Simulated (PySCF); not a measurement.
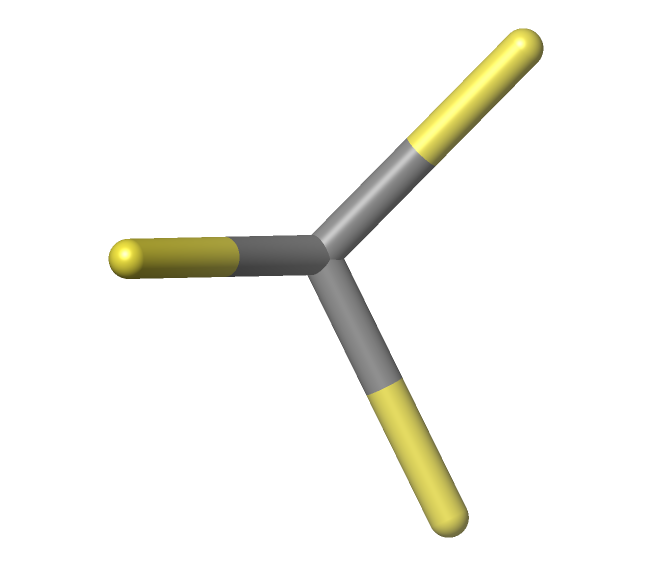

Stick drawing of a structure. Colours: lead grey, chlorine yellow.

The species is neutral and a spin doublet.

**Count the atoms of each element.**

PbCl₃, 4 atoms: 1 lead and 3 chlorine.

**Give the symmetry (Schoenflies symbol).**

C3v.

**How many bonds of each kind are drawn?**

3 Cl–Pb. Sticks follow a distance rule.

The parts below concern this one geometry. Atoms keep their numbers from picture to picture. The computed structure is the end point of a PBE0/def2-SVP with core potentials optimisation.

Geometry

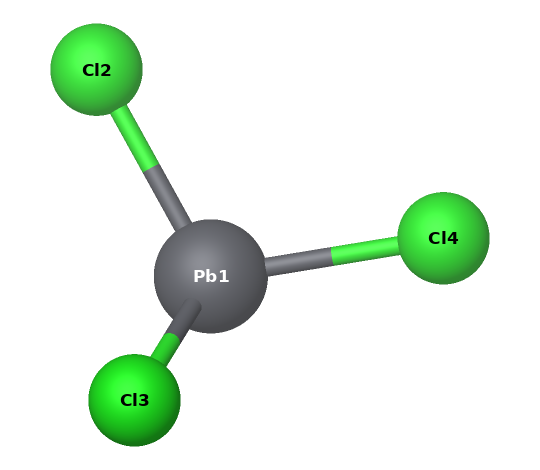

Numbered structure.

Give the bond lengths.

| bond | length (Å) |
| --- | --- |
| Pb1–Cl2 | 2.484 |
| Pb1–Cl3 | 2.484 |
| Pb1–Cl4 | 2.484 |

Charges

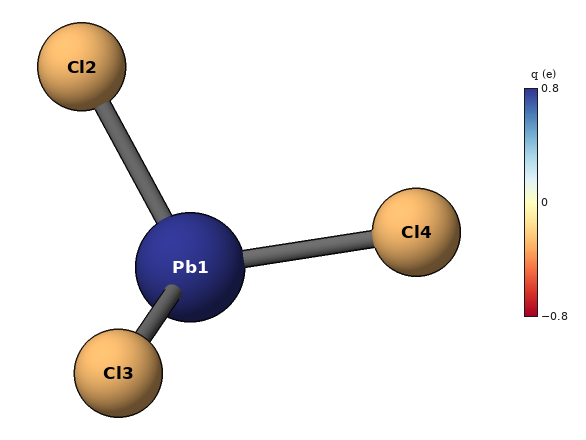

Atoms are coloured by their Mulliken charges. Properties computed with UKS-based PBE0, Pb def2-SVP with ECP60, Cl def2-SVP; scalar-relativistic core potentials; density fitting (PySCF 2.14.0).

Give the Mulliken charges atom by atom.

```json
{"atom": "Pb1", "value (e)": "0.79"}
{"atom": "Cl2", "value (e)": "−0.26"}
{"atom": "Cl3", "value (e)": "−0.26"}
{"atom": "Cl4", "value (e)": "−0.26"}
```

Electronic properties

Method: UKS-based PBE0, Pb def2-SVP with ECP60, Cl def2-SVP; scalar-relativistic core potentials; density fitting (PySCF 2.14.0).

**Estimate the dipole moment.**

2.52 D.

**Estimate the ideal-gas entropy at 298 K (rigid rotor, harmonic).**

368.5 J/(mol K).

**Give the harmonic zero-point energy at this level.**

6.8 kJ/mol.

**Give the ⟨S²⟩ of the determinant at this level.**

0.757.

Spin distribution

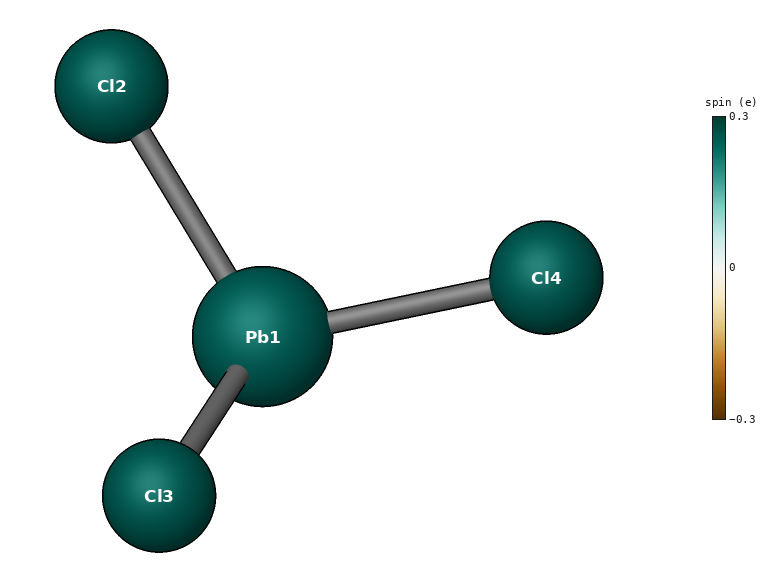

Atoms are coloured by their Mulliken spin populations. Properties computed with UKS-based PBE0, Pb def2-SVP with ECP60, Cl def2-SVP; scalar-relativistic core potentials; density fitting (PySCF 2.14.0).

List the Mulliken spin populations.

```tsv
atom	value (e)
Pb1	0.24
Cl2	0.25
Cl3	0.25
Cl4	0.25
```

Mulliken values depend strongly on the basis set.

Timing: the PySCF run behind this (4 atoms in its input) took 22 s (wall time) on 4 threads (processor not recorded).
